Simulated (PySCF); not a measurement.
```xyz
16

O     3.2716   -0.3665    1.0393
C     2.7368    0.4160    0.3110
O     3.3529    1.5077   -0.1686
C     1.3148    0.3364   -0.2143
O     0.6308   -0.7097    0.3806
Si   -0.6662   -1.5429   -0.1135
O    -1.9578   -0.5921   -0.3372
Si   -3.2085    0.4115   -0.1141
H     4.2642    1.5503    0.1644
H     0.8171    1.2933   -0.0083
H     1.3725    0.2210   -1.3046
H    -0.4762   -2.1391   -1.4325
H    -0.8506   -2.4084    1.0317
H    -3.8060    0.1236    1.1875
H    -4.1204    0.1305   -1.2202
H    -2.6826    1.7773   -0.1712
```

Geometry: GFN2-xTB.

These are results of PBE0/def2-SVPD, SCF density, gas phase (PySCF), not measurements.

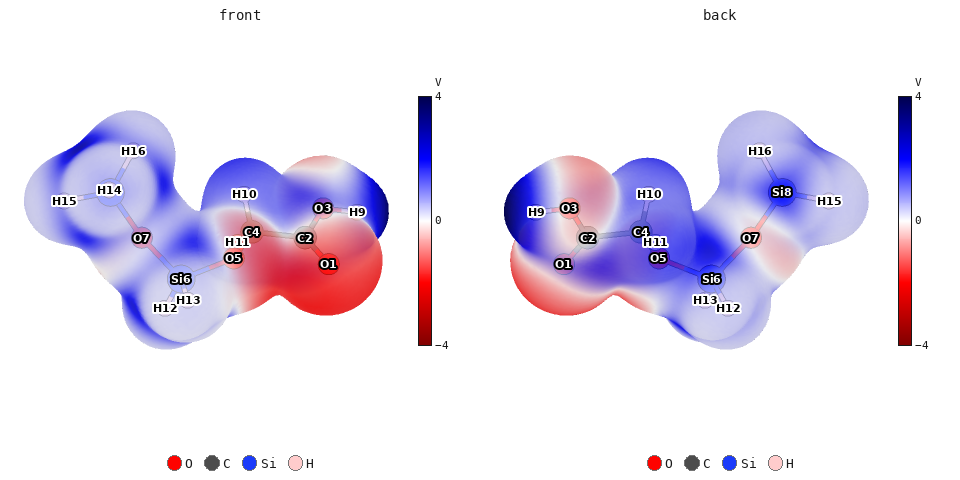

C$_{2}$H$_{8}$O$_{4}$Si$_{2}$ (SMILES O=C(O)CO[SiH2]O[SiH3]). The electrostatic potential painted on the density surface at 0.004 e/bohr³, seen from the front and from behind; the colour scale runs from red (negative) to blue (positive).

**Describe the electrostatic potential map.**

The most negative region (about −2.0 V, or −46 kcal/mol for a unit charge) lies over O1, the most positive (about +3.7 V, or +85 kcal/mol for a unit charge) over H9. O1 is a likely acceptor of a hydrogen bond.

**What dipole moment does the calculation give?**

Its dipole moment is 2.42 D.

Timing: the TDDFT PBE0/def2-SVPD run behind this (16 atoms in its input) needed 50 s of wall time on one thread of Arm Neoverse V2, with a peak memory of 0.97 GiB. The host was shared with other jobs, which can slow a run.
